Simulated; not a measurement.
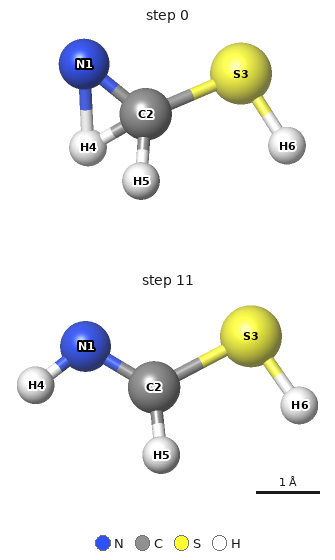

The structure of CH₃NS before (top) and after (bottom) a relaxation, at one scale.

Style: ball-and-stick. Shown from a free direction.

The run was meant to prepare an end point of a later path (hydrogen shift) calculation, from a guessed geometry; whether the relaxed structure still is that end point isn't judged here.

All numbers below come from an electronic-structure code, RKS PBE-D4/def2-SVP. Set-up: no spin polarisation; force threshold 0.02 eV/Å; at most 50 steps.

Summarise the run.

The largest move after the best rigid fit is that of H4, 0.99 Å. Largest moves by element: H 0.99 Å, N 0.34 Å, C 0.21 Å, S 0.17 Å. Some distances before and after: C2–H4 1.090 → 1.895 Å, N1–H4 1.359 → 1.033 Å, C2–S3 1.716 → 1.778 Å, S3–H6 1.372 → 1.362 Å. Bonds break: C2–H4 (1.09 → 1.90 Å). Among the angles between lasting bonds that change: S3–C2–H5 119.7° → 113.5°, N1–C2–H5 123.1° → 126.5°, N1–C2–S3 117.1° → 120.0°. Among other motions, groups turn about N1–C2 by about 35°. Over 11 geometry steps the energy falls by 4.337 eV. Largest force component: 5.2 eV/Å at the start, 0.0021 eV/Å at the end. The run took of the order of 19 core-seconds on a shared host.
